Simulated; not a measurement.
# tetragonal SnO monolayer: electron bands

Tetragonal SnO monolayer, a = 3.719 Å in the plane. The bands below were computed with RPBE (a plane-wave cutoff of 420 eV and 12 × 12 × 1 k-points). Zero is the top of the valence band.

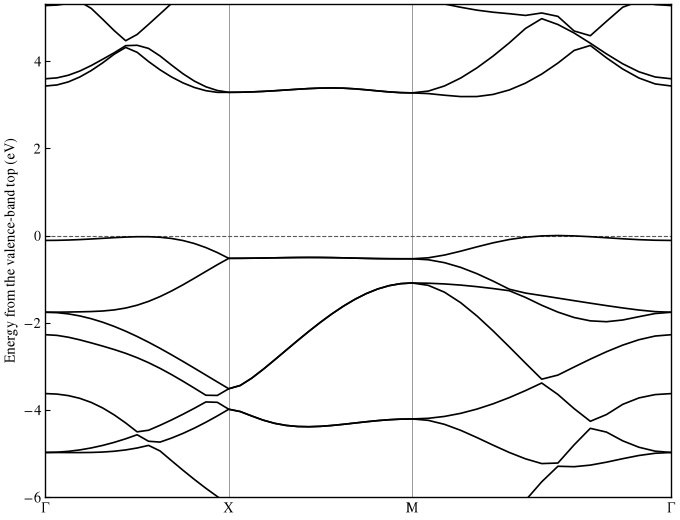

Along this path the valence-band top lies between Γ and M (about 44 % of the way from Γ) and the conduction-band bottom between M and Γ (about 19 % of the way from M). That makes an indirect gap of 3.19 eV. Vertical transitions start at 3.40 eV, between M and Γ (about 31 % of the way from M). Gaps from RPBE tend to fall short of measured ones, often by a third or more. Spin–orbit coupling is left out.

Measured cost: 62 s on 2 threads of Arm Neoverse N1, shared host (SCF, bands and DOS, RPBE-D3(BJ), SnO, 4 atoms, k-mesh 12×12×1, cutoff 420 eV).
